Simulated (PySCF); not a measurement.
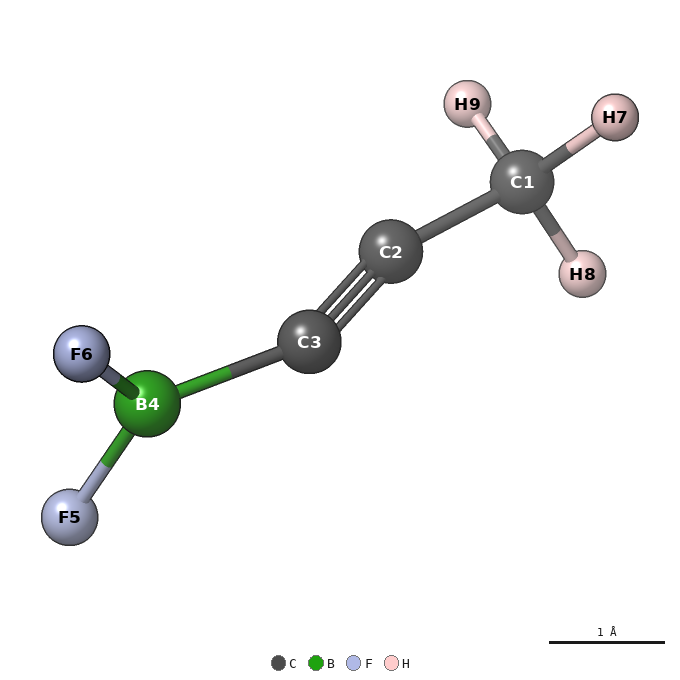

Orthographic view. Atoms fade into the background with distance from the viewer. Geometry: a frame of a GFN2-xTB molecular-dynamics simulation, not a minimum.

Write a MOL file (V2000) with the atoms in numerical order, bonds sorted by atom number with the orders drawn, and coordinates in the frame of the picture: x right, y up, z towards the viewer, origin at the mean position.

```
C3H3BF2
                    3D

  9  8  0  0  0  0  0  0  0  0999 V2000
    1.4600    0.8800   -0.6500 C   0  0  0  0  0  0  0  0  0  0  0  0
    0.3200    0.2700   -0.1000 C   0  0  0  0  0  0  0  0  0  0  0  0
   -0.3900   -0.5100    0.4500 C   0  0  0  0  0  0  0  0  0  0  0  0
   -1.8000   -1.0500    0.8200 B   0  0  0  0  0  0  0  0  0  0  0  0
   -2.4800   -2.0400    0.0500 F   0  0  0  0  0  0  0  0  0  0  0  0
   -2.3700   -0.6200    1.9100 F   0  0  0  0  0  0  0  0  0  0  0  0
    2.2700    1.4400    0.0000 H   0  0  0  0  0  0  0  0  0  0  0  0
    1.9900    0.0800   -1.2100 H   0  0  0  0  0  0  0  0  0  0  0  0
    0.9900    1.5600   -1.2800 H   0  0  0  0  0  0  0  0  0  0  0  0
  1  2  1  0
  1  7  1  0
  1  8  1  0
  1  9  1  0
  2  3  3  0
  3  4  1  0
  4  5  1  0
  4  6  1  0
M  END
```

Cost: the PBE0/pcSseg-1 NMR shielding run behind this (9 atoms in its input) took 17 s (wall time) on one thread (processor not recorded).
